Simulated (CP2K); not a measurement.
# SiNH4 (SMILES N[SiH2]): AM1

What is the energy difference between two shapes of SiNH4 at AM1? Input form: an ASE script.

The calculation is run with CP2K 2026.2.

2 further runs of the same task are left out: 2 set aside as unsound or not needed.

### Step 1. The system as given

SiNH4: 6 atoms, total charge 0, spin state doublet. As SMILES, `N[SiH2]`. The shape is that of a PBE0-D4/def2-TZVP optimisation. This is one conformer, not always the lowest.

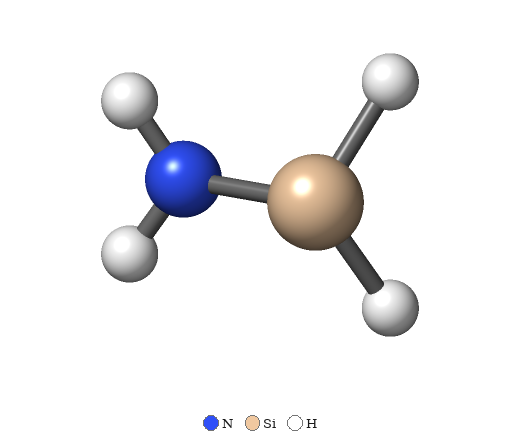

Viewed from a chosen angle; nitrogen blue, silicon light orange, hydrogen white.

### Step 2. Energy and forces at AM1

Input file molecule.xyz:

```xyz
6

N     -0.062300    -0.863500     0.020900
Si     0.307400     0.815300     0.161600
H      0.565000    -1.475900    -0.476400
H     -0.503600    -1.346500     0.787600
H      0.657400     1.307800    -1.204100
H     -0.921600     1.498900     0.664300
```

Input file job.py:

```python
import numpy as np
from ase.io import read
from ase.calculators.cp2k import CP2K

atoms = read("molecule.xyz")
atoms.set_cell([13.6, 15.0, 14.0])
atoms.center()
inp = """
&FORCE_EVAL
    METHOD QS
    &DFT
        CHARGE 0
        MULTIPLICITY 2
        LSD T
        ! Quickstep
        &QS
            METHOD AM1
            EPS_DEFAULT 1.0E-10
            &SE
                &COULOMB
                    CUTOFF [angstrom] 50
                    RC_RANGE [angstrom] 0
                &END COULOMB
                &EXCHANGE
                    CUTOFF [angstrom] 50
                    RC_RANGE [angstrom] 0
                &END EXCHANGE
            &END SE
        &END QS
        ! no periodic images
        &POISSON
            PERIODIC NONE
            POISSON_SOLVER ANALYTIC
        &END POISSON
        &SCF
            SCF_GUESS ATOMIC
            EPS_SCF 1.0E-07
            MAX_SCF 100
            &DIAGONALIZATION
                ALGORITHM STANDARD
            &END DIAGONALIZATION
            &MIXING
                METHOD DIRECT_P_MIXING
                ALPHA 0.4
            &END MIXING
        &END SCF
        ! extra output
        &PRINT
            &MOMENTS
                PERIODIC F
                REFERENCE COM
                MAX_MOMENT 1
            &END MOMENTS
            &MO ON
                ENERGIES T
                OCCUPATION_NUMBERS T
                NDIGITS 6
                &EACH
                    QS_SCF 0
                &END EACH
                ADD_LAST NUMERIC
            &END MO
            &HIRSHFELD OFF
            &END HIRSHFELD
        &END PRINT
    &END DFT
    &SUBSYS
    &END SUBSYS
&END FORCE_EVAL
"""
calculator = CP2K(command="cp2k.psmp -s", label="mol", inp=inp, basis_set=None, basis_set_file=None, potential_file=None, pseudo_potential=None, xc=None, cutoff=None, max_scf=None, charge=None, uks=False,
            force_eval_method=None, print_level="LOW", poisson_solver=None, stress_tensor=False)
atoms.calc = calculator
print("E / eV:", round(atoms.get_potential_energy(), 6))
forces = atoms.get_forces()
print(np.array2string(forces, precision=5, suppress_small=True))
print("largest force / (eV/A): %.4f" % np.linalg.norm(forces, axis=1).max())
```

Run with:

```console
$ OMP_NUM_THREADS=1 python job.py
```

Output:

```text
E / eV: -345.678353
[[ 1.01219 -0.08449  0.86469]
 [-1.10052 -0.76401 -0.8504 ]
 [-0.74414  0.47785  0.31742]
 [ 0.23169  0.35983 -0.83679]
 [ 0.04512  0.03656  0.55422]
 [ 0.55567 -0.02574 -0.04914]]
largest force / (eV/A): 1.5868
```

mol.out:

```text
CP2K| version string:                                       CP2K version 2026.2
 CP2K| Input file name                                                   mol.inp

 GLOBAL| Basis set file name                                           BASIS_SET
 GLOBAL| Potential file name                                           POTENTIAL
 GLOBAL| Coordinate file name                                      __STD_INPUT__
 GLOBAL| Method name                                                        CP2K
 GLOBAL| Project name                                                        mol
 GLOBAL| Run type                                                   ENERGY_FORCE
 GLOBAL| FFT library                                                       FFTW3
 GLOBAL| Diagonalization library                                       ScaLAPACK
 GLOBAL| Global print level                                                  LOW
 GLOBAL| Total number of message passing processes                             1
 GLOBAL| Number of threads for this process                                    1
 GLOBAL| CPU model name                                                  UNKNOWN

 GENERATE|  Preliminary Number of Bonds generated:                             0
 GENERATE|  Achieved consistency in connectivity generation.

 *** WARNING in qs_kind_types.F:2264 :: Information provided in the input ***
 *** file regarding BASIS for KIND <N> will be ignored!                   ***

 *** WARNING in qs_kind_types.F:2264 :: Information provided in the input ***
 *** file regarding BASIS for KIND <Si> will be ignored!                  ***

 *** WARNING in qs_kind_types.F:2264 :: Information provided in the input ***
 *** file regarding BASIS for KIND <H> will be ignored!                   ***

                                   2008 - 2015

[... 58 lines left out ...]
  Step     Update method      Time    Convergence         Total energy    Change
[... 26 lines left out ...]
  *** SCF run converged in    24 steps ***
[... 6 lines left out ...]
  Total energy [eV]:                                         -345.67835334680086
[... 2 lines left out ...]
  Heat of formation [kcal/mol]:                                -1.04594696412415
[... 26 lines left out ...]
 SE_DIPOLE| Dipole type                                             non-periodic
 SE_DIPOLE| Moment [a.u.]          -0.30411378       0.40601818      -0.29862808
 SE_DIPOLE| Moment [Debye]         -0.77298005       1.03199518      -0.75903679
 SE_DIPOLE| Derivative [a.u.]       0.00000000       0.00000000       0.00000000

 ENERGY| Total FORCE_EVAL ( QS ) energy [hartree]            -12.703446291781102

 -------------------------------------------------------------------------------
 -                                                                             -
 -                                T I M I N G                                  -
 -                                                                             -
 -------------------------------------------------------------------------------
 SUBROUTINE                       CALLS  ASD         SELF TIME        TOTAL TIME
                                MAXIMUM       AVERAGE  MAXIMUM  AVERAGE  MAXIMUM
 CP2K                                 1  1.0    0.033    0.033    0.076    0.076
 qs_forces                            1  2.0    0.000    0.000    0.035    0.035
 qs_energies                          1  3.0    0.000    0.000    0.033    0.033
 scf_env_do_scf                       1  4.0    0.000    0.000    0.032    0.032
 scf_env_do_scf_inner_loop           24  5.0    0.001    0.001    0.032    0.032
 qs_scf_new_mos                      24  6.0    0.000    0.000    0.022    0.022
 calculate_dm_sparse                 48  7.0    0.000    0.000    0.013    0.013
 cp_dbcsr_plus_fm_fm_t               48  8.0    0.000    0.000    0.013    0.013
 dbcsr_multiply_generic              48  9.0    0.001    0.001    0.011    0.011
 rebuild_ks_matrix                   25  6.9    0.000    0.000    0.008    0.008
 build_se_fock_matrix                25  7.9    0.000    0.000    0.008    0.008
 qs_ks_update_qs_env                 24  6.0    0.000    0.000    0.008    0.008
 build_fock_matrix_coulomb           25  8.9    0.001    0.001    0.007    0.007
 read_input                           1  2.0    0.003    0.003    0.005    0.005
 make_m2s                            96 10.0    0.000    0.000    0.004    0.004
 -------------------------------------------------------------------------------

 -------------------------------------------------------------------------------
```

It took 0.7 s on 1 thread of Arm Neoverse V2, shared host.

### Step 3. The distorted shape, same level

Input file molecule.xyz:

```xyz
6

N     -0.072620    -0.848778     0.023153
Si     0.293988     0.830138     0.242689
H      0.505491    -1.457657    -0.496155
H     -0.429897    -1.416262     0.686723
H      0.607598     1.381264    -1.198568
H     -0.908599     1.516480     0.586843
```

Input file cp2k_ase.py:

```python
import numpy as np
from ase.io import read
from ase.calculators.cp2k import CP2K

atoms = read("molecule.xyz")
atoms.set_cell([13.5, 15.0, 13.9])
atoms.center()
cp2k_input = """
&FORCE_EVAL
  METHOD Quickstep
  &DFT
    MULTIPLICITY 2
    UKS T
    ! Quickstep
    &QS
      METHOD AM1
      EPS_DEFAULT 1.0E-10
      &SE
        &COULOMB
          CUTOFF [angstrom] 50
          RC_RANGE [angstrom] 0
        &END COULOMB
        &EXCHANGE
          CUTOFF [angstrom] 50
          RC_RANGE [angstrom] 0
        &END EXCHANGE
      &END SE
    &END QS
    ! isolated system
    &POISSON
      PERIODIC NONE
      POISSON_SOLVER ANALYTIC
    &END POISSON
    ! SCF settings
    &SCF
      SCF_GUESS ATOMIC
      EPS_SCF 1.0E-07
      MAX_SCF 100
      &DIAGONALIZATION
        ALGORITHM STANDARD
      &END DIAGONALIZATION
      &MIXING
        METHOD DIRECT_P_MIXING
        ALPHA 0.4
      &END MIXING
    &END SCF
    ! extra output
    &PRINT
      &MOMENTS
        PERIODIC F
        REFERENCE COM
        MAX_MOMENT 1
      &END MOMENTS
      &MO ON
        ENERGIES T
        OCCUPATION_NUMBERS T
        NDIGITS 6
        &EACH
          QS_SCF 0
        &END EACH
        ADD_LAST NUMERIC
      &END MO
      &HIRSHFELD OFF
      &END HIRSHFELD
    &END PRINT
  &END DFT
  &SUBSYS
  &END SUBSYS
&END FORCE_EVAL
"""
cp2k = CP2K(command="cp2k.psmp -s", label="run", inp=cp2k_input, basis_set=None, basis_set_file=None, potential_file=None, pseudo_potential=None, xc=None, cutoff=None, max_scf=None, charge=None, uks=False,
            force_eval_method=None, print_level="LOW", poisson_solver=None, stress_tensor=False)
atoms.calc = cp2k
e = atoms.get_potential_energy()
f = atoms.get_forces()
print(f"energy = {e:.6f} eV")
print("forces (eV/angstrom):")
for s, v in zip(atoms.get_chemical_symbols(), f):
    print(f"{s:2s} {v[0]:10.5f} {v[1]:10.5f} {v[2]:10.5f}")
```

Run with:

```console
$ OMP_NUM_THREADS=1 python cp2k_ase.py
```

Output:

```text
energy = -345.444976 eV
forces (eV/angstrom):
N     1.78585    1.29996   -0.64518
Si   -0.11959   -1.06773   -2.45347
H     0.23744    0.42940   -0.72816
H    -1.45022   -0.69846    1.80099
H    -0.00453   -0.44186    1.51563
H    -0.44895    0.47868    0.51018
```

run.out:

```text
CP2K| version string:                                       CP2K version 2026.2
 CP2K| Input file name                                                   run.inp

 GLOBAL| Basis set file name                                           BASIS_SET
 GLOBAL| Potential file name                                           POTENTIAL
 GLOBAL| Coordinate file name                                      __STD_INPUT__
 GLOBAL| Method name                                                        CP2K
 GLOBAL| Project name                                                        run
 GLOBAL| Run type                                                   ENERGY_FORCE
 GLOBAL| FFT library                                                       FFTW3
 GLOBAL| Diagonalization library                                       ScaLAPACK
 GLOBAL| Global print level                                                  LOW
 GLOBAL| Total number of message passing processes                             1
 GLOBAL| Number of threads for this process                                    1
 GLOBAL| CPU model name                                                  UNKNOWN

 GENERATE|  Preliminary Number of Bonds generated:                             0
 GENERATE|  Achieved consistency in connectivity generation.

 *** WARNING in qs_kind_types.F:2264 :: Information provided in the input ***
 *** file regarding BASIS for KIND <N> will be ignored!                   ***

 *** WARNING in qs_kind_types.F:2264 :: Information provided in the input ***
 *** file regarding BASIS for KIND <Si> will be ignored!                  ***

 *** WARNING in qs_kind_types.F:2264 :: Information provided in the input ***
 *** file regarding BASIS for KIND <H> will be ignored!                   ***

                                   2008 - 2015

[... 58 lines left out ...]
  Step     Update method      Time    Convergence         Total energy    Change
[... 27 lines left out ...]
  *** SCF run converged in    25 steps ***
[... 6 lines left out ...]
  Total energy [eV]:                                         -345.44497611873874
[... 2 lines left out ...]
  Heat of formation [kcal/mol]:                                 4.33586019287768
[... 26 lines left out ...]
 SE_DIPOLE| Dipole type                                             non-periodic
 SE_DIPOLE| Moment [a.u.]          -0.35792775       0.40630252      -0.33206929
 SE_DIPOLE| Moment [Debye]         -0.90976150       1.03271789      -0.84403587
 SE_DIPOLE| Derivative [a.u.]       0.00000000       0.00000000       0.00000000

 ENERGY| Total FORCE_EVAL ( QS ) energy [hartree]            -12.694869836085475

 -------------------------------------------------------------------------------
 -                                                                             -
 -                                T I M I N G                                  -
 -                                                                             -
 -------------------------------------------------------------------------------
 SUBROUTINE                       CALLS  ASD         SELF TIME        TOTAL TIME
                                MAXIMUM       AVERAGE  MAXIMUM  AVERAGE  MAXIMUM
 CP2K                                 1  1.0    0.032    0.032    0.077    0.077
 qs_forces                            1  2.0    0.000    0.000    0.036    0.036
 qs_energies                          1  3.0    0.000    0.000    0.035    0.035
 scf_env_do_scf                       1  4.0    0.000    0.000    0.034    0.034
 scf_env_do_scf_inner_loop           25  5.0    0.001    0.001    0.034    0.034
 qs_scf_new_mos                      25  6.0    0.000    0.000    0.023    0.023
 calculate_dm_sparse                 50  7.0    0.000    0.000    0.014    0.014
 cp_dbcsr_plus_fm_fm_t               50  8.0    0.000    0.000    0.014    0.014
 dbcsr_multiply_generic              50  9.0    0.001    0.001    0.011    0.011
 rebuild_ks_matrix                   26  6.9    0.000    0.000    0.008    0.008
 build_se_fock_matrix                26  7.9    0.000    0.000    0.008    0.008
 qs_ks_update_qs_env                 25  6.0    0.000    0.000    0.008    0.008
 build_fock_matrix_coulomb           26  8.9    0.001    0.001    0.007    0.007
 read_input                           1  2.0    0.004    0.004    0.005    0.005
 make_m2s                           100 10.0    0.000    0.000    0.005    0.005
 -------------------------------------------------------------------------------

 -------------------------------------------------------------------------------
```

Wall time 0.71 s (1 thread of Arm Neoverse V2, shared host).

### Step 4. Results

At AM1:

| quantity | value |
| --- | --- |
| first shape: total energy | -12.70345 Eh |
| first shape: dipole moment | 1.50 D |
| first shape: HOMO energy (highest over α and β) | -8.07 eV |
| first shape: heat of formation | -1.0 kcal/mol |
| distorted shape: total energy | -12.69487 Eh |
| distorted shape: dipole moment | 1.61 D |
| distorted shape: HOMO energy (highest over α and β) | -8.23 eV |
| distorted shape: heat of formation | 4.3 kcal/mol |
| energy change with the atoms displaced | 0.233 eV |

**Reading.** With the atoms displaced the energy rises by 0.23 eV (22.5 kJ/mol). The first shape isn't relaxed at this level, so the change isn't measured from a minimum.
